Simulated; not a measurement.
# Molecular dynamics of BN2H7O (part 1 of 5)

System: BN2H7O.
Method: RHF/def2-SVP.

It belongs to a series of runs on one base structure; here: dynamics from the highest image of the converged band. Figures and captions count atoms from 1; the log counts them from 0 in places.

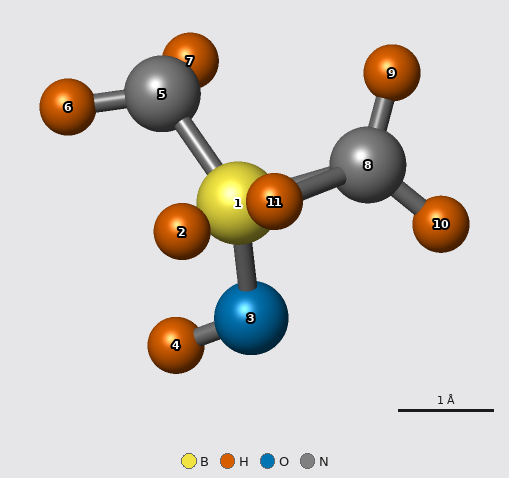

**Figure 1.** The starting structure (ball-and-stick view, seen at a tilt; atoms are numbered from 1 in the order of the input).

## Input
```yaml
crystal:
  periodic: [false, false, false]
  atoms:
    - { symbol: B, position_ang: [-0.134141, 0.378669, 0.047864] }
    - { symbol: H, position_ang: [-0.225576, -0.304441, 1.352503] }
    - { symbol: O, position_ang: [1.125204, 0.102631, -0.484177] }
    - { symbol: H, position_ang: [1.175526, -0.732025, -0.919259] }
    - { symbol: "N", position_ang: [-1.419999, 0.040587, -0.590263] }
    - { symbol: H, position_ang: [-1.62779, -0.938171, -0.658891] }
    - { symbol: H, position_ang: [-1.525605, 0.454352, -1.500503] }
    - { symbol: "N", position_ang: [-0.12305, 1.78573, 0.730742] }
    - { symbol: H, position_ang: [-0.934027, 2.361497, 0.608254] }
    - { symbol: H, position_ang: [0.74171, 2.29301, 0.695549] }
    - { symbol: H, position_ang: [-0.200249, 0.714361, 1.48568] }
basis:
  gaussian: { orbitals: def2-SVP }
hamiltonian:
  xc: hf
md:
  timestep: 0.5
  n_steps: 200
  ensemble: nve
  temperature: 100.0
  initial_velocities: maxwell_boltzmann
  seed: 4958
```

Hardware: 1 thread of Arm Neoverse V2, 24 GiB of memory available, shared host.

Run as:
```bash
dft run input.yaml --threads 1 --pin off --max-ram 2048MiB --backend cpu --events-out ev --progress --plain --runs-dir out
```

## Output
```
Engine: dft, aarch64-unknown-linux-gnu
Functional definition: HF
  exchange = exact_x
  correlation = 0
1007 factors; integrals over basis functions are off by at most 5.0e-4 eV
mean field evaluation 1: about -5774.0668 eV, gradient 4.6e1 eV
mean field evaluation 2: about -5774.2288 eV, gradient 4.6e1 eV
mean field evaluation 4: about -5778.7255 eV, gradient 3.2e0 eV
mean field evaluation 8: about -5778.7684 eV, gradient 2.1e-1 eV
mean field -5778.76855844 eV, -212.3658275327 hartree, gradient 3.0e-5 eV, S^2 0.000000; 0 other end points of the search recorded, 0 dependent functions left out
the calculation of the forces begins
reference -5778.76855844 eV, -212.3658275327 hartree; 17, 17 occupied and 74, 74 virtual orbitals, 1007 factors
md step     0: t =     0.00 fs  T =   100.0 K  F+E_penalty+E_count = -5778.76855844 eV  E_kin = 0.116334 eV  conserved = -5778.65222444 eV  (35 SCF iters)
these checks for a lower state are left out or cut short: starts, cluster_reference, orbital_swaps, neighbouring_geometries, increment
1007 factors; integrals over basis functions are off by at most 5.0e-4 eV
mean field evaluation 16: about -5778.7634 eV, gradient 1.1e-3 eV
mean field -5778.76338703 eV, -212.3656374869 hartree, gradient 5.7e-5 eV, S^2 0.000000; 0 other end points of the search recorded, 0 dependent functions left out
the calculation of the forces begins
reference -5778.76338703 eV, -212.3656374869 hartree; 17, 17 occupied and 74, 74 virtual orbitals, 1007 factors
md step     1: t =     0.50 fs  T =    95.7 K  F+E_penalty+E_count = -5778.76338703 eV  E_kin = 0.111346 eV  conserved = -5778.65204129 eV  (34 SCF iters)
[... from here on the SCF iterations and repeated set-up lines of each step are left out, up to the last step ...]
md step     2: t =     1.00 fs  T =    84.4 K  F+E_penalty+E_count = -5778.74980281 eV  E_kin = 0.098160 eV  conserved = -5778.65164269 eV  (34 SCF iters)
md step     3: t =     1.50 fs  T =    71.1 K  F+E_penalty+E_count = -5778.73389814 eV  E_kin = 0.082686 eV  conserved = -5778.65121213 eV  (34 SCF iters)
md step     4: t =     2.00 fs  T =    61.4 K  F+E_penalty+E_count = -5778.72233476 eV  E_kin = 0.071407 eV  conserved = -5778.65092754 eV  (34 SCF iters)
md step     5: t =     2.50 fs  T =    59.0 K  F+E_penalty+E_count = -5778.71954900 eV  E_kin = 0.068659 eV  conserved = -5778.65089029 eV  (34 SCF iters)
md step     6: t =     3.00 fs  T =    64.5 K  F+E_penalty+E_count = -5778.72614813 eV  E_kin = 0.075061 eV  conserved = -5778.65108741 eV  (34 SCF iters)
md step     7: t =     3.50 fs  T =    75.4 K  F+E_penalty+E_count = -5778.73909571 eV  E_kin = 0.087691 eV  conserved = -5778.65140509 eV  (34 SCF iters)
md step     8: t =     4.00 fs  T =    87.5 K  F+E_penalty+E_count = -5778.75349268 eV  E_kin = 0.101813 eV  conserved = -5778.65167976 eV  (34 SCF iters)
md step     9: t =     4.50 fs  T =    97.5 K  F+E_penalty+E_count = -5778.76516863 eV  E_kin = 0.113413 eV  conserved = -5778.65175522 eV  (34 SCF iters)
md step    10: t =     5.00 fs  T =   104.5 K  F+E_penalty+E_count = -5778.77315688 eV  E_kin = 0.121623 eV  conserved = -5778.65153438 eV  (33 SCF iters)
md step    11: t =     5.50 fs  T =   111.9 K  F+E_penalty+E_count = -5778.78118142 eV  E_kin = 0.130147 eV  conserved = -5778.65103434 eV  (34 SCF iters)
md step    12: t =     6.00 fs  T =   126.3 K  F+E_penalty+E_count = -5778.79729989 eV  E_kin = 0.146875 eV  conserved = -5778.65042503 eV  (34 SCF iters)
md step    13: t =     6.50 fs  T =   155.8 K  F+E_penalty+E_count = -5778.83122468 eV  E_kin = 0.181239 eV  conserved = -5778.64998587 eV  (33 SCF iters)
md step    14: t =     7.00 fs  T =   206.4 K  F+E_penalty+E_count = -5778.89010208 eV  E_kin = 0.240143 eV  conserved = -5778.64995914 eV  (33 SCF iters)
md step    15: t =     7.50 fs  T =   279.0 K  F+E_penalty+E_count = -5778.97496464 eV  E_kin = 0.324557 eV  conserved = -5778.65040768 eV  (33 SCF iters)
md step    16: t =     8.00 fs  T =   368.5 K  F+E_penalty+E_count = -5779.07991966 eV  E_kin = 0.428707 eV  conserved = -5778.65121223 eV  (33 SCF iters)
md step    17: t =     8.50 fs  T =   465.9 K  F+E_penalty+E_count = -5779.19414037 eV  E_kin = 0.541977 eV  conserved = -5778.65216348 eV  (32 SCF iters)
md step    18: t =     9.00 fs  T =   560.8 K  F+E_penalty+E_count = -5779.30533506 eV  E_kin = 0.652361 eV  conserved = -5778.65297395 eV  (33 SCF iters)
md step    19: t =     9.50 fs  T =   645.6 K  F+E_penalty+E_count = -5779.40428646 eV  E_kin = 0.751072 eV  conserved = -5778.65321485 eV  (33 SCF iters)
md step    20: t =    10.00 fs  T =   720.6 K  F+E_penalty+E_count = -5779.49084172 eV  E_kin = 0.838342 eV  conserved = -5778.65249998 eV  (35 SCF iters)
md step    21: t =    10.50 fs  T =   797.0 K  F+E_penalty+E_count = -5779.57828371 eV  E_kin = 0.927150 eV  conserved = -5778.65113328 eV  (33 SCF iters)
md step    22: t =    11.00 fs  T =   891.5 K  F+E_penalty+E_count = -5779.68754318 eV  E_kin = 1.037070 eV  conserved = -5778.65047344 eV  (33 SCF iters)
md step    23: t =    11.50 fs  T =  1011.0 K  F+E_penalty+E_count = -5779.82794166 eV  E_kin = 1.176156 eV  conserved = -5778.65178609 eV  (33 SCF iters)
md step    24: t =    12.00 fs  T =  1139.9 K  F+E_penalty+E_count = -5779.98072952 eV  E_kin = 1.326148 eV  conserved = -5778.65458163 eV  (33 SCF iters)
md step    25: t =    12.50 fs  T =  1246.0 K  F+E_penalty+E_count = -5780.10656267 eV  E_kin = 1.449530 eV  conserved = -5778.65703243 eV  (33 SCF iters)
md step    26: t =    13.00 fs  T =  1300.8 K  F+E_penalty+E_count = -5780.17111232 eV  E_kin = 1.513279 eV  conserved = -5778.65783293 eV  (32 SCF iters)
md step    27: t =    13.50 fs  T =  1295.7 K  F+E_penalty+E_count = -5780.16419217 eV  E_kin = 1.507296 eV  conserved = -5778.65689629 eV  (33 SCF iters)
md step    28: t =    14.00 fs  T =  1243.8 K  F+E_penalty+E_count = -5780.10182006 eV  E_kin = 1.447010 eV  conserved = -5778.65481041 eV  (32 SCF iters)
md step    29: t =    14.50 fs  T =  1173.6 K  F+E_penalty+E_count = -5780.01764712 eV  E_kin = 1.365305 eV  conserved = -5778.65234243 eV  (32 SCF iters)
md step    30: t =    15.00 fs  T =  1118.0 K  F+E_penalty+E_count = -5779.95094229 eV  E_kin = 1.300637 eV  conserved = -5778.65030487 eV  (33 SCF iters)
md step    31: t =    15.50 fs  T =  1104.1 K  F+E_penalty+E_count = -5779.93385629 eV  E_kin = 1.284462 eV  conserved = -5778.64939468 eV  (32 SCF iters)
md step    32: t =    16.00 fs  T =  1144.0 K  F+E_penalty+E_count = -5779.98076511 eV  E_kin = 1.330883 eV  conserved = -5778.64988212 eV  (33 SCF iters)
md step    33: t =    16.50 fs  T =  1231.5 K  F+E_penalty+E_count = -5780.08415338 eV  E_kin = 1.432687 eV  conserved = -5778.65146598 eV  (33 SCF iters)
md step    34: t =    17.00 fs  T =  1345.7 K  F+E_penalty+E_count = -5780.21900418 eV  E_kin = 1.565483 eV  conserved = -5778.65352145 eV  (33 SCF iters)
md step    35: t =    17.50 fs  T =  1458.5 K  F+E_penalty+E_count = -5780.35220985 eV  E_kin = 1.696709 eV  conserved = -5778.65550035 eV  (32 SCF iters)
md step    36: t =    18.00 fs  T =  1542.4 K  F+E_penalty+E_count = -5780.45135920 eV  E_kin = 1.794288 eV  conserved = -5778.65707130 eV  (32 SCF iters)
md step    37: t =    18.50 fs  T =  1575.5 K  F+E_penalty+E_count = -5780.49072266 eV  E_kin = 1.832807 eV  conserved = -5778.65791548 eV  (32 SCF iters)
md step    38: t =    19.00 fs  T =  1546.9 K  F+E_penalty+E_count = -5780.45702085 eV  E_kin = 1.799533 eV  conserved = -5778.65748741 eV  (32 SCF iters)
md step    39: t =    19.50 fs  T =  1463.4 K  F+E_penalty+E_count = -5780.35773024 eV  E_kin = 1.702434 eV  conserved = -5778.65529613 eV  (33 SCF iters)
md step    40: t =    20.00 fs  T =  1354.0 K  F+E_penalty+E_count = -5780.22706342 eV  E_kin = 1.575136 eV  conserved = -5778.65192758 eV  (33 SCF iters)
md step    41: t =    20.50 fs  T =  1260.1 K  F+E_penalty+E_count = -5780.11550142 eV  E_kin = 1.465948 eV  conserved = -5778.64955307 eV  (33 SCF iters)
md step    42: t =    21.00 fs  T =  1210.3 K  F+E_penalty+E_count = -5780.05804252 eV  E_kin = 1.407985 eV  conserved = -5778.65005758 eV  (36 SCF iters)
md step    43: t =    21.50 fs  T =  1199.4 K  F+E_penalty+E_count = -5780.04793479 eV  E_kin = 1.395290 eV  conserved = -5778.65264475 eV  (33 SCF iters)
md step    44: t =    22.00 fs  T =  1197.1 K  F+E_penalty+E_count = -5780.04745195 eV  E_kin = 1.392615 eV  conserved = -5778.65483650 eV  (33 SCF iters)
md step    45: t =    22.50 fs  T =  1175.7 K  F+E_penalty+E_count = -5780.02289477 eV  E_kin = 1.367684 eV  conserved = -5778.65521063 eV  (33 SCF iters)
md step    46: t =    23.00 fs  T =  1128.3 K  F+E_penalty+E_count = -5779.96664147 eV  E_kin = 1.312588 eV  conserved = -5778.65405350 eV  (33 SCF iters)
md step    47: t =    23.50 fs  T =  1067.9 K  F+E_penalty+E_count = -5779.89469738 eV  E_kin = 1.242343 eV  conserved = -5778.65235441 eV  (33 SCF iters)
md step    48: t =    24.00 fs  T =  1015.6 K  F+E_penalty+E_count = -5779.83243600 eV  E_kin = 1.181443 eV  conserved = -5778.65099273 eV  (36 SCF iters)
md step    49: t =    24.50 fs  T =   988.9 K  F+E_penalty+E_count = -5779.80091268 eV  E_kin = 1.150434 eV  conserved = -5778.65047834 eV  (36 SCF iters)
md step    50: t =    25.00 fs  T =   995.1 K  F+E_penalty+E_count = -5779.80860045 eV  E_kin = 1.157684 eV  conserved = -5778.65091664 eV  (36 SCF iters)
md step    51: t =    25.50 fs  T =  1029.2 K  F+E_penalty+E_count = -5779.84944617 eV  E_kin = 1.197365 eV  conserved = -5778.65208162 eV  (36 SCF iters)
md step    52: t =    26.00 fs  T =  1076.7 K  F+E_penalty+E_count = -5779.90618241 eV  E_kin = 1.252601 eV  conserved = -5778.65358160 eV  (36 SCF iters)
md step    53: t =    26.50 fs  T =  1118.7 K  F+E_penalty+E_count = -5779.95642753 eV  E_kin = 1.301417 eV  conserved = -5778.65501020 eV  (36 SCF iters)
md step    54: t =    27.00 fs  T =  1137.5 K  F+E_penalty+E_count = -5779.97928210 eV  E_kin = 1.323302 eV  conserved = -5778.65598023 eV  (36 SCF iters)
md step    55: t =    27.50 fs  T =  1122.3 K  F+E_penalty+E_count = -5779.96173904 eV  E_kin = 1.305666 eV  conserved = -5778.65607272 eV  (36 SCF iters)
md step    56: t =    28.00 fs  T =  1074.9 K  F+E_penalty+E_count = -5779.90535806 eV  E_kin = 1.250494 eV  conserved = -5778.65486372 eV  (36 SCF iters)
md step    57: t =    28.50 fs  T =  1014.2 K  F+E_penalty+E_count = -5779.83218651 eV  E_kin = 1.179857 eV  conserved = -5778.65232917 eV  (36 SCF iters)
md step    58: t =    29.00 fs  T =   974.5 K  F+E_penalty+E_count = -5779.78329916 eV  E_kin = 1.133628 eV  conserved = -5778.64967120 eV  (36 SCF iters)
md step    59: t =    29.50 fs  T =   988.3 K  F+E_penalty+E_count = -5779.79897361 eV  E_kin = 1.149739 eV  conserved = -5778.64923437 eV  (36 SCF iters)
md step    60: t =    30.00 fs  T =  1059.4 K  F+E_penalty+E_count = -5779.88457557 eV  E_kin = 1.232490 eV  conserved = -5778.65208529 eV  (36 SCF iters)
md step    61: t =    30.50 fs  T =  1152.0 K  F+E_penalty+E_count = -5779.99637598 eV  E_kin = 1.340209 eV  conserved = -5778.65616666 eV  (36 SCF iters)
md step    62: t =    31.00 fs  T =  1214.2 K  F+E_penalty+E_count = -5780.07099670 eV  E_kin = 1.412482 eV  conserved = -5778.65851469 eV  (36 SCF iters)
md step    63: t =    31.50 fs  T =  1212.6 K  F+E_penalty+E_count = -5780.06882868 eV  E_kin = 1.410696 eV  conserved = -5778.65813237 eV  (35 SCF iters)
md step    64: t =    32.00 fs  T =  1147.7 K  F+E_penalty+E_count = -5779.99112245 eV  E_kin = 1.335212 eV  conserved = -5778.65591049 eV  (36 SCF iters)
md step    65: t =    32.50 fs  T =  1044.9 K  F+E_penalty+E_count = -5779.86875426 eV  E_kin = 1.215561 eV  conserved = -5778.65319328 eV  (36 SCF iters)
md step    66: t =    33.00 fs  T =   938.0 K  F+E_penalty+E_count = -5779.74216726 eV  E_kin = 1.091204 eV  conserved = -5778.65096294 eV  (36 SCF iters)
md step    67: t =    33.50 fs  T =   856.1 K  F+E_penalty+E_count = -5779.64561057 eV  E_kin = 0.995924 eV  conserved = -5778.64968680 eV  (36 SCF iters)
md step    68: t =    34.00 fs  T =   816.3 K  F+E_penalty+E_count = -5779.59909292 eV  E_kin = 0.949690 eV  conserved = -5778.64940340 eV  (36 SCF iters)
md step    69: t =    34.50 fs  T =   822.8 K  F+E_penalty+E_count = -5779.60713854 eV  E_kin = 0.957223 eV  conserved = -5778.64991517 eV  (36 SCF iters)
md step    70: t =    35.00 fs  T =   868.6 K  F+E_penalty+E_count = -5779.66151822 eV  E_kin = 1.010508 eV  conserved = -5778.65100980 eV  (33 SCF iters)
md step    71: t =    35.50 fs  T =   938.8 K  F+E_penalty+E_count = -5779.74472384 eV  E_kin = 1.092188 eV  conserved = -5778.65253555 eV  (32 SCF iters)
md step    72: t =    36.00 fs  T =  1013.3 K  F+E_penalty+E_count = -5779.83306333 eV  E_kin = 1.178830 eV  conserved = -5778.65423284 eV  (33 SCF iters)
md step    73: t =    36.50 fs  T =  1071.2 K  F+E_penalty+E_count = -5779.90167890 eV  E_kin = 1.246220 eV  conserved = -5778.65545910 eV  (33 SCF iters)
md step    74: t =    37.00 fs  T =  1100.0 K  F+E_penalty+E_count = -5779.93491496 eV  E_kin = 1.279654 eV  conserved = -5778.65526099 eV  (33 SCF iters)
md step    75: t =    37.50 fs  T =  1105.8 K  F+E_penalty+E_count = -5779.93975861 eV  E_kin = 1.286412 eV  conserved = -5778.65334707 eV  (33 SCF iters)
md step    76: t =    38.00 fs  T =  1114.4 K  F+E_penalty+E_count = -5779.94772739 eV  E_kin = 1.296385 eV  conserved = -5778.65134277 eV  (33 SCF iters)
md step    77: t =    38.50 fs  T =  1150.0 K  F+E_penalty+E_count = -5779.98962337 eV  E_kin = 1.337853 eV  conserved = -5778.65177033 eV  (33 SCF iters)
md step    78: t =    39.00 fs  T =  1208.1 K  F+E_penalty+E_count = -5780.06016991 eV  E_kin = 1.405480 eV  conserved = -5778.65469030 eV  (33 SCF iters)
md step    79: t =    39.50 fs  T =  1255.3 K  F+E_penalty+E_count = -5780.11763426 eV  E_kin = 1.460368 eV  conserved = -5778.65726659 eV  (32 SCF iters)
md step    80: t =    40.00 fs  T =  1260.5 K  F+E_penalty+E_count = -5780.12365380 eV  E_kin = 1.466395 eV  conserved = -5778.65725930 eV  (33 SCF iters)
md step    81: t =    40.50 fs  T =  1221.9 K  F+E_penalty+E_count = -5780.07646238 eV  E_kin = 1.421468 eV  conserved = -5778.65499403 eV  (33 SCF iters)
md step    82: t =    41.00 fs  T =  1165.4 K  F+E_penalty+E_count = -5780.00807278 eV  E_kin = 1.355794 eV  conserved = -5778.65227892 eV  (33 SCF iters)
md step    83: t =    41.50 fs  T =  1124.2 K  F+E_penalty+E_count = -5779.95847167 eV  E_kin = 1.307790 eV  conserved = -5778.65068138 eV  (33 SCF iters)
md step    84: t =    42.00 fs  T =  1118.6 K  F+E_penalty+E_count = -5779.95193787 eV  E_kin = 1.301296 eV  conserved = -5778.65064213 eV  (37 SCF iters)
md step    85: t =    42.50 fs  T =  1150.0 K  F+E_penalty+E_count = -5779.98943257 eV  E_kin = 1.337811 eV  conserved = -5778.65162133 eV  (33 SCF iters)
md step    86: t =    43.00 fs  T =  1205.9 K  F+E_penalty+E_count = -5780.05569285 eV  E_kin = 1.402861 eV  conserved = -5778.65283145 eV  (33 SCF iters)
md step    87: t =    43.50 fs  T =  1269.6 K  F+E_penalty+E_count = -5780.13075993 eV  E_kin = 1.476927 eV  conserved = -5778.65383284 eV  (33 SCF iters)
md step    88: t =    44.00 fs  T =  1325.9 K  F+E_penalty+E_count = -5780.19711769 eV  E_kin = 1.542499 eV  conserved = -5778.65461884 eV  (32 SCF iters)
md step    89: t =    44.50 fs  T =  1362.8 K  F+E_penalty+E_count = -5780.24074881 eV  E_kin = 1.585434 eV  conserved = -5778.65531529 eV  (35 SCF iters)
md step    90: t =    45.00 fs  T =  1370.6 K  F+E_penalty+E_count = -5780.25022970 eV  E_kin = 1.594443 eV  conserved = -5778.65578696 eV  (35 SCF iters)
md step    91: t =    45.50 fs  T =  1344.3 K  F+E_penalty+E_count = -5780.21940843 eV  E_kin = 1.563932 eV  conserved = -5778.65547605 eV  (35 SCF iters)
md step    92: t =    46.00 fs  T =  1290.8 K  F+E_penalty+E_count = -5780.15551782 eV  E_kin = 1.501687 eV  conserved = -5778.65383071 eV  (34 SCF iters)
md step    93: t =    46.50 fs  T =  1233.2 K  F+E_penalty+E_count = -5780.08588632 eV  E_kin = 1.434579 eV  conserved = -5778.65130735 eV  (35 SCF iters)
md step    94: t =    47.00 fs  T =  1203.2 K  F+E_penalty+E_count = -5780.04944442 eV  E_kin = 1.399741 eV  conserved = -5778.64970365 eV  (35 SCF iters)
md step    95: t =    47.50 fs  T =  1220.5 K  F+E_penalty+E_count = -5780.07030347 eV  E_kin = 1.419844 eV  conserved = -5778.65045984 eV  (35 SCF iters)
md step    96: t =    48.00 fs  T =  1276.3 K  F+E_penalty+E_count = -5780.13754481 eV  E_kin = 1.484715 eV  conserved = -5778.65282953 eV  (35 SCF iters)
md step    97: t =    48.50 fs  T =  1341.5 K  F+E_penalty+E_count = -5780.21543594 eV  E_kin = 1.560563 eV  conserved = -5778.65487267 eV  (35 SCF iters)
md step    98: t =    49.00 fs  T =  1388.8 K  F+E_penalty+E_count = -5780.27118624 eV  E_kin = 1.615612 eV  conserved = -5778.65557374 eV  (35 SCF iters)
md step    99: t =    49.50 fs  T =  1406.3 K  F+E_penalty+E_count = -5780.29117138 eV  E_kin = 1.635965 eV  conserved = -5778.65520661 eV  (35 SCF iters)
md step   100: t =    50.00 fs  T =  1396.0 K  F+E_penalty+E_count = -5780.27855043 eV  E_kin = 1.624071 eV  conserved = -5778.65447969 eV  (35 SCF iters)
md step   101: t =    50.50 fs  T =  1366.3 K  F+E_penalty+E_count = -5780.24335261 eV  E_kin = 1.589470 eV  conserved = -5778.65388242 eV  (35 SCF iters)
md step   102: t =    51.00 fs  T =  1325.1 K  F+E_penalty+E_count = -5780.19502045 eV  E_kin = 1.541527 eV  conserved = -5778.65349353 eV  (35 SCF iters)
md step   103: t =    51.50 fs  T =  1278.9 K  F+E_penalty+E_count = -5780.14082411 eV  E_kin = 1.487747 eV  conserved = -5778.65307694 eV  (35 SCF iters)
md step   104: t =    52.00 fs  T =  1234.8 K  F+E_penalty+E_count = -5780.08888042 eV  E_kin = 1.436510 eV  conserved = -5778.65237050 eV  (35 SCF iters)
md step   105: t =    52.50 fs  T =  1203.5 K  F+E_penalty+E_count = -5780.05147680 eV  E_kin = 1.400044 eV  conserved = -5778.65143243 eV  (35 SCF iters)
md step   106: t =    53.00 fs  T =  1197.4 K  F+E_penalty+E_count = -5780.04372073 eV  E_kin = 1.392943 eV  conserved = -5778.65077778 eV  (38 SCF iters)
md step   107: t =    53.50 fs  T =  1224.7 K  F+E_penalty+E_count = -5780.07579489 eV  E_kin = 1.424713 eV  conserved = -5778.65108156 eV  (35 SCF iters)
md step   108: t =    54.00 fs  T =  1281.5 K  F+E_penalty+E_count = -5780.14340531 eV  E_kin = 1.490870 eV  conserved = -5778.65253554 eV  (35 SCF iters)
md step   109: t =    54.50 fs  T =  1350.7 K  F+E_penalty+E_count = -5780.22565806 eV  E_kin = 1.571270 eV  conserved = -5778.65438778 eV  (35 SCF iters)
md step   110: t =    55.00 fs  T =  1410.8 K  F+E_penalty+E_count = -5780.29647738 eV  E_kin = 1.641194 eV  conserved = -5778.65528331 eV  (35 SCF iters)
md step   111: t =    55.50 fs  T =  1452.3 K  F+E_penalty+E_count = -5780.34394016 eV  E_kin = 1.689471 eV  conserved = -5778.65446908 eV  (35 SCF iters)
md step   112: t =    56.00 fs  T =  1484.6 K  F+E_penalty+E_count = -5780.37999331 eV  E_kin = 1.727099 eV  conserved = -5778.65289426 eV  (36 SCF iters)
```

Cost: the run behind this (11 atoms in its input) took 3.7 min of wall time on one thread of Arm Neoverse V2. The machine was shared with other jobs. The program was a development build.
